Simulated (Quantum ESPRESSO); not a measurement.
# Fields calculation, with input and output: InHBr2O

System: InHBr2O (5 atoms in the cell).
Method: Kohn-Sham DFT of a periodic cell, B3LYP, SG15 PBE 1.2 (Quantum ESPRESSO 7.5).

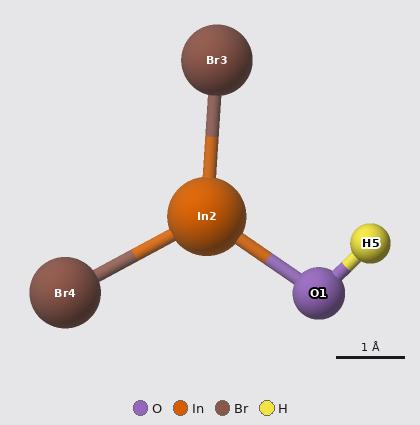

Fig. 1: The input geometry (ball-and-stick view of the molecule without its box, seen on its broad side; atoms are numbered from 1 in the order of the input). Bond lengths as drawn: Br–In 2.33 to 2.40 Å, H–O 1.09 Å and In–O 2.03 Å.

## Input
```
&CONTROL
  calculation = 'scf'
  prefix = 'pwscf'
  outdir = './tmp'
  pseudo_dir = './pseudo'
  tprnfor = .true.
  disk_io = 'low'
/
&SYSTEM
  ibrav = 0
  nat = 5
  ntyp = 4
  ecutwfc = 88
  nbnd = 21
  input_dft = 'b3lyp'
  occupations = 'fixed'
  nqx1 = 1
  nqx2 = 1
  nqx3 = 1
  ecutfock = 176
  assume_isolated = 'mt'
/
&ELECTRONS
  conv_thr = 1d-07
  electron_maxstep = 60
  mixing_beta = 0.5
  adaptive_thr = .true.
/
ATOMIC_SPECIES
O     15.9990 X.missing.UPF
In   114.8180 In_ONCV_PBE-1.2.upf
Br    79.9040 Br_ONCV_PBE-1.2.upf
H      1.0080 H_ONCV_PBE-1.2.upf
CELL_PARAMETERS angstrom
  13.0000000000    0.0000000000    0.0000000000
   0.0000000000   13.0000000000    0.0000000000
   0.0000000000    0.0000000000   12.0000000000
ATOMIC_POSITIONS crystal
O      0.4795320000    0.6139150000    0.5184460000
In     0.4908580000    0.4583790000    0.5178940000
Br     0.6338220000    0.3775110000    0.5959690000
Br     0.3692490000    0.3662810000    0.4057910000
H      0.5531160000    0.6364960000    0.5537700000
K_POINTS gamma
```

Machine: 1 thread of Intel Xeon @ 2.70GHz, 189 GiB of memory available, shared host.

Launch command:
```bash
OMP_NUM_THREADS=1 pw.x -in pw.in > pw.out
```

## Log
```
This program is part of the open-source Quantum ESPRESSO suite
     for quantum simulation of materials; please cite
         "P. Giannozzi et al., J. Phys.:Condens. Matter 21 395502 (2009);
         "P. Giannozzi et al., J. Phys.:Condens. Matter 29 465901 (2017);
         "P. Giannozzi et al., J. Chem. Phys. 152 154105 (2020);
          URL
     in publications or presentations arising from this work. More details at

 %%%%%%%%%%%%%%%%%%%%%%%%%%%%%%%%%%%%%%%%%%%%%%%%%%%%%%%%%%%%%%%%%%%%%%%%%%%%%%
     Error in routine readpp (1):
     file ./pseudo/X.missing.UPF not found
 %%%%%%%%%%%%%%%%%%%%%%%%%%%%%%%%%%%%%%%%%%%%%%%%%%%%%%%%%%%%%%%%%%%%%%%%%%%%%%

     stopping ...
```

## What the run reported

```tsv
quantity	value
outcome	refused by the program
```

## Diagnosis

Some settings of this run were drawn to be unusual or wrong. The program refused the input: “readpp (1): file ./pseudo/X.missing.UPF not found”

Time and hardware: the Quantum ESPRESSO run behind this (5 atoms in its input) lasted 0.02 s of wall time on one thread of Intel Xeon at 2.7 GHz. The machine was shared, so the time is rough.
